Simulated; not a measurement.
# Ionic liquid MMIM+ formate at 450 K: density of states

Ionic liquid MMIM+ formate at 450 K. The cell, 200 atoms, is a snapshot of molecular dynamics with a classical force field. Computed with PBE (a plane-wave cutoff of 420 eV and the Γ point alone). The curves show what each element contributes.

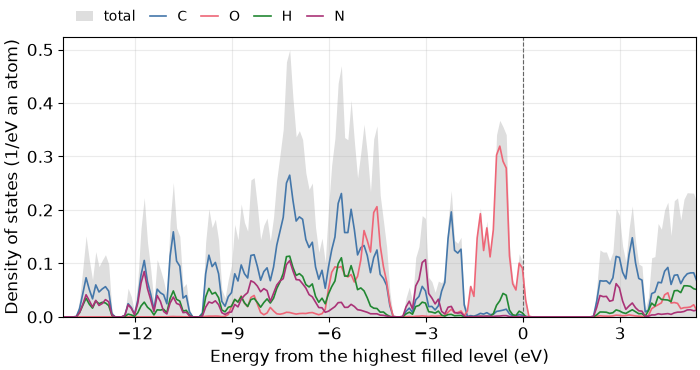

The gap between the highest filled and the lowest empty level is 2.3 eV. Only the Γ point was run; other k-points may narrow this a little. The uppermost 1.5 eV of filled states are mostly O p (about 90 %). In the first eV above the gap, C p has the largest share (about 60 %). Above the gap the curves fall short of the total, since atomic orbitals describe the empty states only in part. Gaps from PBE are as a rule too small. This cell is one sample of the disorder; single levels at the edges of the gap, and with them its width, differ from sample to sample.

Run time: 10 s on 8 threads of AMD EPYC 9R45 (Zen 5), shared host (SCF and DOS, PBE+D4, H5C3NO, 200 atoms, k-mesh 1×1×1, cutoff 420 eV).
